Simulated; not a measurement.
A series of calculations on CH3NOSe

**1. Relaxation**

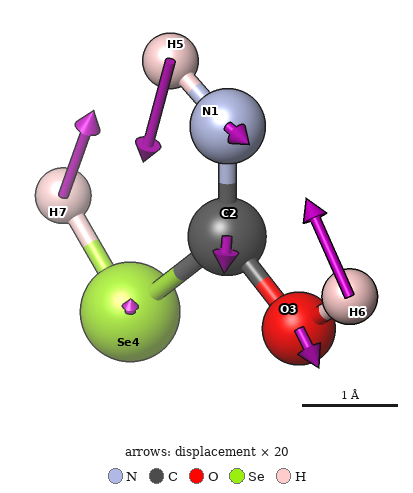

A relaxation of CH3NOSe. The starting structure is drawn; purple arrows show the displacements, magnified 20 times. The two geometries are superimposed by the best rigid fit.

The picture is a ball-and-stick view, seen from a free direction.

The run was meant to prepare an end point of a later path (torsion) calculation, from a guessed geometry; whether the relaxed structure still is that end point isn't judged here.

The calculation used RKS PBE0-D4/def2-SVP. Set-up: no spin polarisation; force threshold 0.015 eV/Å; at most 40 steps.

### Which element moves most?

Hydrogen: up to 0.066 Å, against 0.024 Å for oxygen.

### Describe the change and its energy.

Over 7 geometry steps the energy falls by 3.75 kJ/mol. The largest force component goes from 1 to 0.0082 eV/Å. The largest move after the best rigid fit is that of H5, 0.066 Å. Largest moves by element: H 0.066 Å, O 0.024 Å, C 0.021 Å, N 0.018 Å, Se 0.009 Å. Near-neighbour distances that change, for instance: C2–Se4 1.946 → 1.926 Å, Se4–H7 1.451 → 1.469 Å, N1–C2 1.245 → 1.259 Å, C2–O3 1.324 → 1.336 Å. Among the angles between lasting bonds that change: C2–N1–H5 118.7° → 114.2°, C2–O3–H6 110.2° → 105.8°. The run took roughly 40 core-seconds on a shared host.

**2. Relaxation**

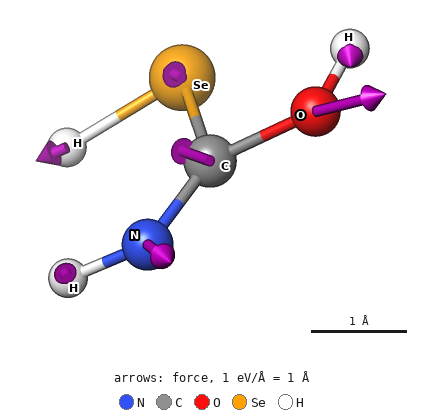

Starting geometry of CH₃NOSe with the computed forces as purple arrows. Style: ball-and-stick. Shown from a free direction.

The run was meant to prepare an end point of a later path (torsion) calculation, from a guessed geometry; whether the relaxed structure still is that end point isn't judged here.

These are results of RKS PBE0-D4/def2-SVP, not measurements. (no spin polarisation; force threshold 0.015 eV/Å; at most 40 steps)

### Is this structure relaxed? If not, where do the atoms go?

It isn't relaxed: the largest force vector, on the O atom, is 0.98 eV/Å. The final displacements have little in common with the starting forces (cosine between the two patterns 0.04). The largest move after the best rigid fit is that of the Se atom, 0.46 Å. Largest moves by element: Se 0.46 Å, H 0.38 Å, C 0.06 Å, N 0.06 Å, O 0.02 Å. Some distances before and after: C–Se 1.946 → 1.966 Å, H–Se 1.451 → 1.469 Å, C–O 1.324 → 1.338 Å, C–N 1.245 → 1.253 Å. Among the angles between lasting bonds that change: C–N–H 118.7° → 112.9°, O–C–Se 106.3° → 111.4°, N–C–Se 130.8° → 127.7°. Among other motions, groups turn about C–Se by about 35°. After 13 accepted moves (15 points after the start) the energy has fallen by 0.099 eV. The largest force component goes from 0.76 to 0.011 eV/Å. The line search rejected the trial steps at points 4, 9 of the run, counted from 0. The run took roughly 70 core-seconds on a shared host.

**3. Path**

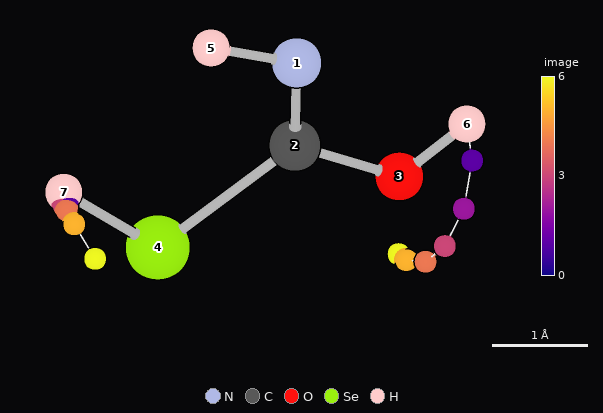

NEB run on CH₃NOSe. Images are numbered from 0 (start) to 6 (end). The start is drawn whole; smaller spheres mark the moving atoms (H) in the later images, joined by lines and coloured by the number of the image. The picture is a ball-and-stick view, seen from a free direction.

Level of theory: RKS PBE0-D4/def2-SVP.

The input:
```yaml
crystal:
  periodic: [false, false, false]
  atoms:
    - { symbol: "N", position_ang: [-0.20998, -1.166897, -0.080042] }
    - { symbol: C, position_ang: [0.181921, -0.008761, 0.221857] }
    - { symbol: O, position_ang: [1.036667, 0.204912, 1.225875] }
    - { symbol: Se, position_ang: [-0.24132, 1.705603, -0.546781] }
    - { symbol: H, position_ang: [-0.858533, -1.195999, -0.861871] }
    - { symbol: H, position_ang: [1.233937, -0.670403, 1.596279] }
    - { symbol: H, position_ang: [-1.142692, 1.131546, -1.555307] }
basis:
  gaussian: { orbitals: def2-SVP }
hamiltonian:
  xc: pbe0
  dispersion: d4
neb:
  order_check: false
  images: 5
  f_tol: 0.03
  max_iterations: 41
  initial_path: idpp
  final_atoms:
    - { symbol: "N", position_ang: [-0.38137231, -1.37205662, -0.22340472] }
    - { symbol: C, position_ang: [0.08253874, -0.32017846, 0.27480463] }
    - { symbol: O, position_ang: [0.98453442, -0.36818111, 1.2612898] }
    - { symbol: Se, position_ang: [-0.4067889, 1.53368271, -0.16183108] }
    - { symbol: H, position_ang: [-1.13119836, -1.19861407, -0.88768209] }
    - { symbol: H, position_ang: [1.43861333, 0.48036595, 1.32757588] }
    - { symbol: H, position_ang: [-0.58632692, 1.24498259, -1.59074242] }
```

Run as
```bash
dft run input.yaml --threads 1 --pin off --max-ram 2048MiB --backend cpu --events-out ev --progress --plain --runs-dir out
```

### What moves, how far, and at what cost in energy?

The motion is a rotation about the C2–O3 bond by about 160°, with a turn of about 35° about C2–Se4. No bond forms or breaks between the ends. Among the angles between lasting bonds that change up to the highest image: C2–O3–H6 105.8° → 109.4°, C2–Se4–H7 93.5° → 95.5°. The energy climbs by 0.41 eV to image 3 and then falls by 0.15 eV, so the end point sits at +0.26 eV. The band is converged. At the top, the vibrational analysis gives one imaginary mode (453i cm⁻¹), as a transition state must have.
